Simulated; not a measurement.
# Electron bands of 1T-CoF₂ under hBN by spin

1T-CoF₂ under hBN, a = 2.653 Å in the plane. A PBE+U calculation by the program (a plane-wave cutoff of 420 eV and 24 × 24 × 1 k-points). The cell of 5 atoms carries a moment of 2.98 μB. Zero is the Fermi level, the same for both spins.

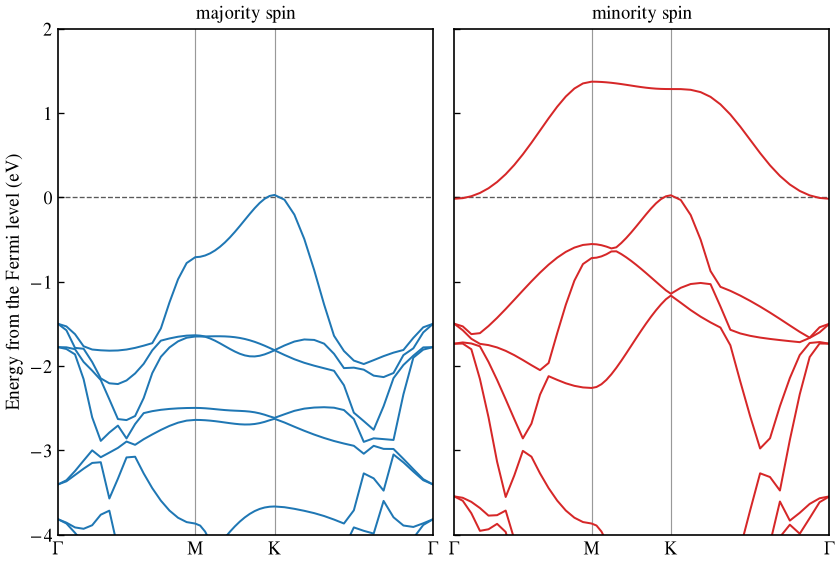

One majority band crosses the Fermi level. Two minority bands cross the Fermi level. The bands are those of this one magnetic state; whether another order of the moments lies lower isn't tested here.

Measured cost: 90 s on 4 threads of Arm Neoverse V1, shared host (SCF, bands and DOS, PBE+U-D3(BJ), spin-polarised, CoBNF2, 5 atoms, k-mesh 24×24×1, cutoff 420 eV).
